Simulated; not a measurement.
BFH$_{4}$O$_{2}$Si (SMILES OB[SiH](O)F)

```xyz
9

O     0.4828    0.9923    1.6207
B    -0.5936    0.5851    0.9249
Si   -0.1830   -0.4536   -0.7628
O     1.4101   -0.8665   -0.7870
F    -0.5128    0.5304   -2.0113
H     0.2830    1.5029    2.4038
H    -1.6975    0.8668    1.3173
H    -0.9480   -1.6898   -1.0000
H     2.0158   -0.2750   -0.3467
```

Level of theory: RKS BHLYP/def2-SVP.

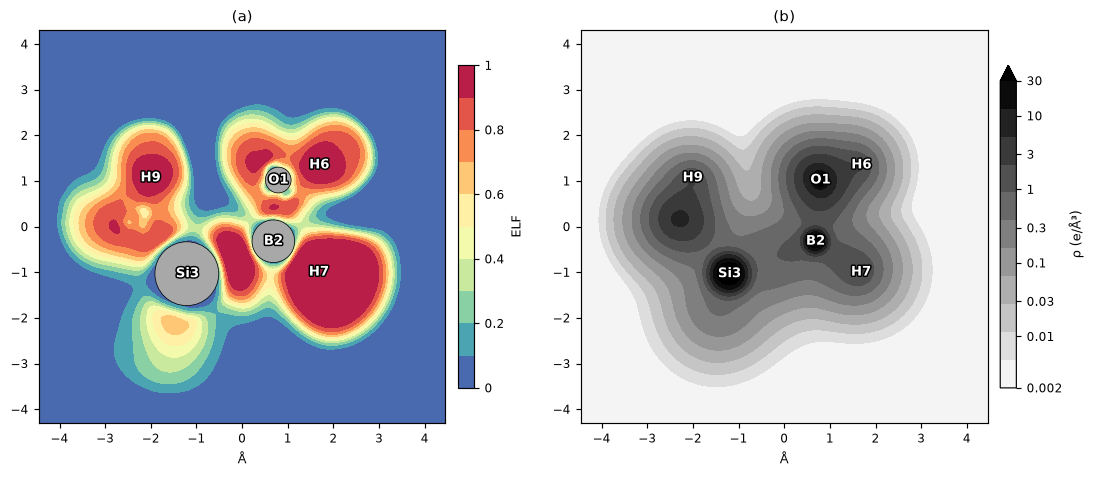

Figure 1. (a) ELF; (b) total electron density on the plane of atoms O1, B2 and Si3. Grey discs cover the atomic cores in the ELF map.

Q: What does the map show?

A: Atoms in the plane: O, B, Si and H.
B–O (1.34 Å): ρ is about 2.2 e/Å³ halfway; the ELF peaks at about 0.90 between the atoms, as expected for a polar covalent bond.
Si–B (2.02 Å): ρ is about 0.87 e/Å³ halfway; the ELF peaks at about 1 between the atoms; a covalent bond.
O–H (0.96 Å): ρ is about 3.8 e/Å³ halfway; the ELF climbs to about 1 towards the hydrogen, as it does in any bond to H (an ordinary covalent bond to hydrogen).
B–H (1.20 Å): the density is about 1.2 e/Å³ at the midpoint; the ELF climbs to about 1 towards the hydrogen: a covalent bond by its length.
The ELF also peaks beside O4 and O1, away from the bonds: lone-pair regions.

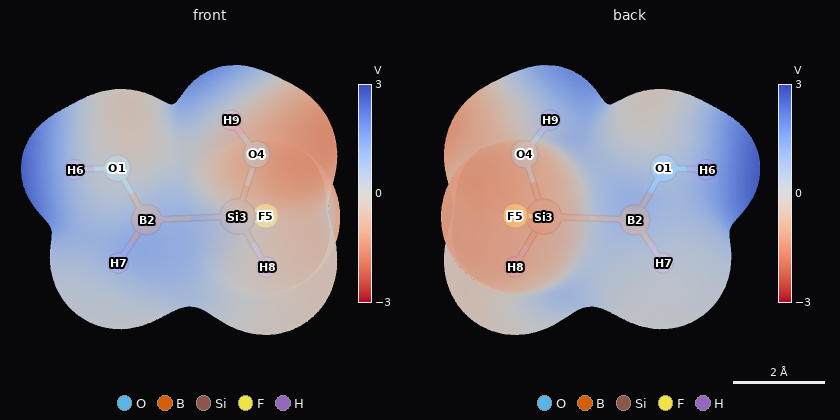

Figure 2. The molecular electrostatic potential painted on the density surface at 0.001 e/bohr³, seen from the front and from behind; the colour scale runs from red (negative) to blue (positive).

Q: Where is the surface potential most negative and most positive?

A: The most negative region (about −1.5 V) lies over O4, the most positive (about +2.6 V) over H6. O4 is a likely acceptor of a hydrogen bond.

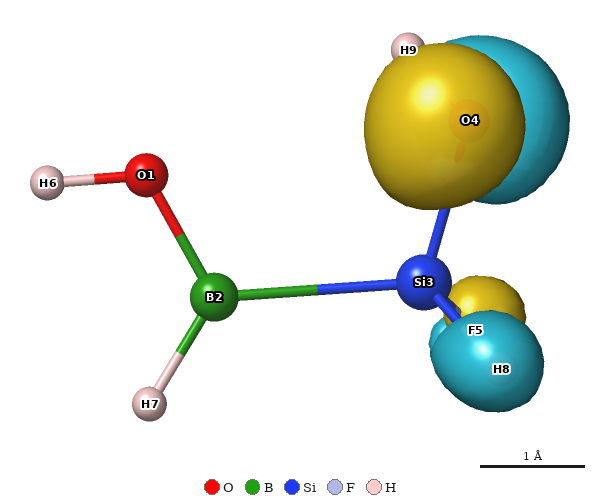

Figure 3. The HOMO−1 at ±0.2 Å⁻³ᐟ² (yellow and cyan are the two phases), seen across its widest extent.

Q: Where does this orbital lie, and at what energy?

A: It lies mainly on O4 (about 70 %), H8 (about 5 %) and F5 (about 5 %); largely a lone pair of O4. Its energy is −10.98 eV.

Cost: the BHLYP/def2-SVP relaxation behind this (9 atoms in its input) needed 35 s (wall time) on 2 threads of Intel Xeon Platinum 8488C (Sapphire Rapids), with a peak memory of 0.2 GiB. The command was `dft run input.yaml --threads 2 --pin off --max-ram 3072MiB --backend cpu --events-out ev --progress --plain --runs-dir out`. The host was shared, and the program was a development build.
